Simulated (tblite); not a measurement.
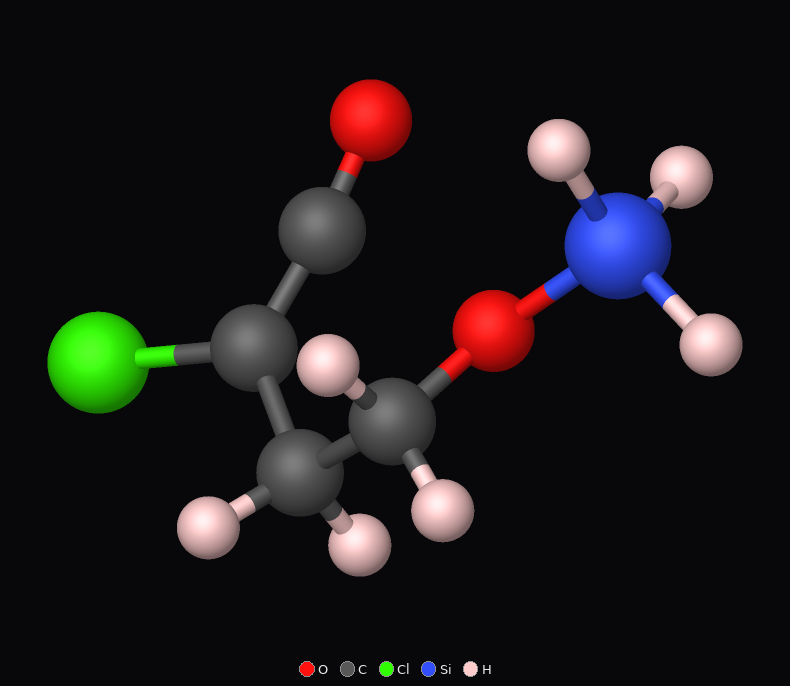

Source: calculation with tblite.

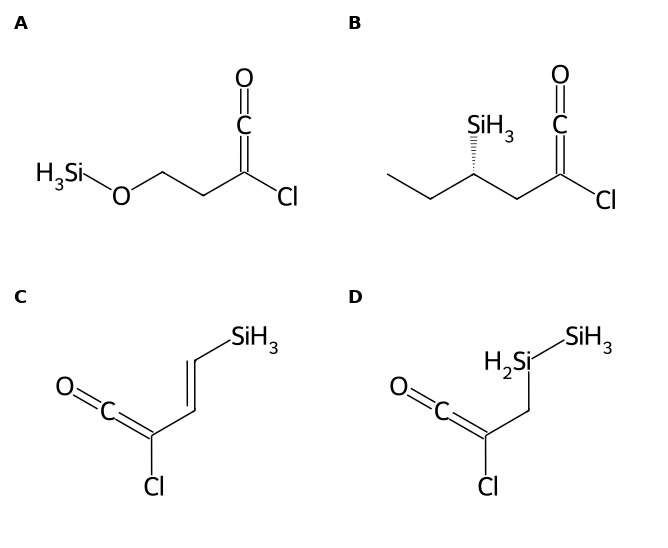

**Which structural formula matches the 3D model?**

A, `O=C=C(Cl)CCO[SiH3]`.

Cost: 4 timed runs behind this (inputs of 12 to 20 atoms) took 0.4 to 1.4 s of wall time each, on one thread of AMD EPYC 7R43. The hosts were shared with other jobs.
